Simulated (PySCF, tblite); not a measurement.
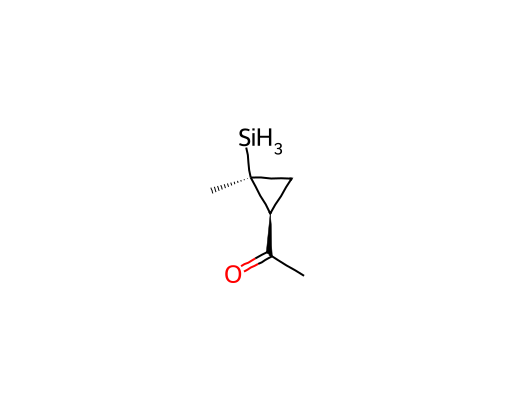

Skeletal drawing of a molecule.

> Write the SMILES.

CC(=O)[C@@H]1C[C@]1(C)[SiH3]

> What is the molecular formula?

C6H12OSi.

> An optimisation with GFN2-xTB gave a structure of which point group?

C1.

The parts below concern this one geometry. Atoms keep their numbers from picture to picture. The geometry was computed by an optimisation with GFN2-xTB. A GFN2-xTB frequency run at this geometry shows a minimum.

**Geometry**

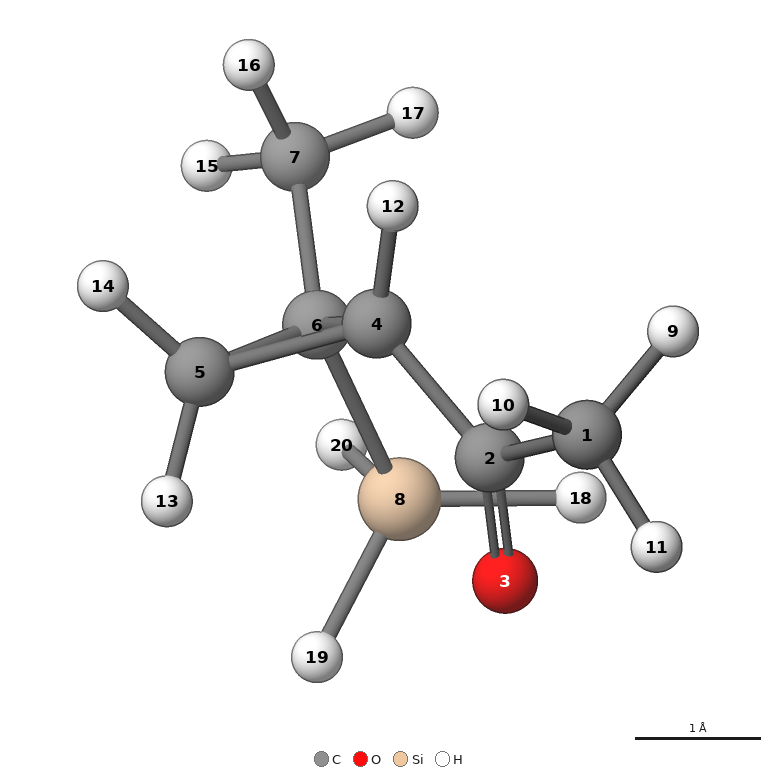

Numbered structure. A GFN2-xTB frequency run at this geometry shows a minimum.

> How are the neighbours of atom 7 arranged?

C7 has 4 neighbours (C6 at 1.51, H15 at 1.09, H16 at 1.09, H17 at 1.09 Å); the arrangement is tetrahedral.

> Describe the coordination of atom 8.

Si8 has 4 neighbours (C6 at 1.90, H18 at 1.46, H19 at 1.46, H20 at 1.48 Å); the arrangement is tetrahedral.

> How are the neighbours of atom 2 arranged?

C2 has 3 neighbours (C1 at 1.51, O3 at 1.22, C4 at 1.46 Å); the arrangement is trigonal planar.

> What is the geometry at C1?

C1 has 4 neighbours (C2 at 1.51, H9 at 1.09, H10 at 1.09, H11 at 1.09 Å); the arrangement is tetrahedral.

> What is the dihedral angle C2–C4–C6–C7?

144° in size, that is anticlinal.

**Electronic properties**

A GFN2-xTB frequency run at this geometry shows a minimum. Properties computed with PBE0/pcSseg-1, gas phase (PySCF 2.14.0).

What does the calculation give?

- dipole moment: 3.76 D
- HOMO energy (Kohn–Sham orbital): −7.48 eV
- LUMO energy (Kohn–Sham orbital): −0.73 eV
- HOMO–LUMO gap: 6.75 eV

**NMR shielding**

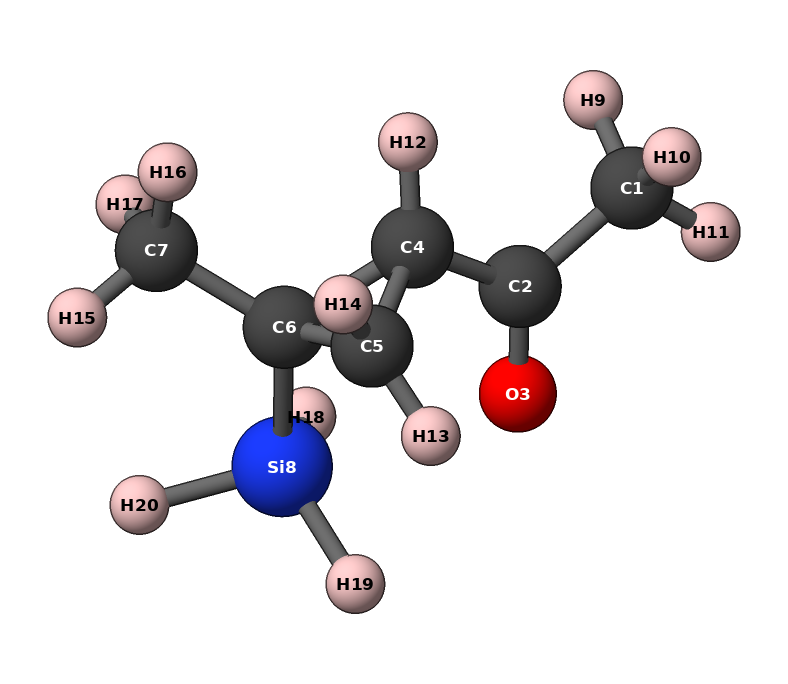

A GFN2-xTB frequency run at this geometry shows a minimum. Properties computed with GIAO PBE0/pcSseg-1 NMR shielding, non-relativistic, gas phase (PySCF 2.14.0). Principal shieldings σ11 ≤ σ22 ≤ σ33, span Ω = σ33 − σ11, skew κ = 3(σiso − σ22)/Ω.

> Which C atom has the most anisotropic shielding?

C2, with a span of 213 ppm.

Give the shielding tensors of the C atoms.

```json
{"atom": "C1", "σ11": "133.7", "σ22": "136.7", "σ33": "192.2", "σiso": "154.2", "Ω": "58.5", "κ": "0.90"}
{"atom": "C2", "σ11": "−107.7", "σ22": "−89.1", "σ33": "105.3", "σiso": "−30.5", "Ω": "213.0", "κ": "0.83"}
{"atom": "C4", "σ11": "106.8", "σ22": "137.6", "σ33": "207.6", "σiso": "150.7", "Ω": "100.8", "κ": "0.39"}
{"atom": "C5", "σ11": "133.5", "σ22": "150.5", "σ33": "178.6", "σiso": "154.2", "Ω": "45.0", "κ": "0.25"}
{"atom": "C6", "σ11": "131.5", "σ22": "176.9", "σ33": "202.1", "σiso": "170.2", "Ω": "70.5", "κ": "−0.29"}
{"atom": "C7", "σ11": "139.0", "σ22": "158.0", "σ33": "187.7", "σiso": "161.6", "Ω": "48.6", "κ": "0.22"}
```

Shieldings and span in ppm.

**Charges**

The questions are on ESP-fitted charges. A GFN2-xTB frequency run at this geometry shows a minimum. Properties computed with PBE0/pcSseg-1, gas phase (PySCF 2.14.0).

> Which atom carries the highest charge (most positive or least negative)?

C2 (0.70 e).

> And the lowest?

C1, C7 (−0.59 e).

Give the ESP-fitted charges atom by atom.

| atom | value (e) |
| --- | --- |
| C1 | −0.59 |
| C2 | 0.70 |
| O3 | −0.49 |
| C4 | −0.33 |
| C5 | −0.40 |
| C6 | 0.21 |
| C7 | −0.59 |
| Si8 | 0.37 |
| H9 | 0.16 |
| H10 | 0.16 |
| H11 | 0.17 |
| H12 | 0.15 |
| H13 | 0.16 |
| H14 | 0.18 |
| H15 | 0.17 |
| H16 | 0.17 |
| H17 | 0.15 |
| H18 | −0.09 |
| H19 | −0.08 |
| H20 | −0.17 |

The geometry is semi-empirical. Around Si such bond lengths and angles can be off by a tenth of an ångström or more and by several degrees, and values that hang on the shape move with them.

Wall times with 20 atoms in the input: PBE0/pcSseg-1 NMR shielding in PySCF, 65 s. Ran on one thread of Arm Neoverse N1. Time covers all that its run computed. The hosts were shared with other jobs.
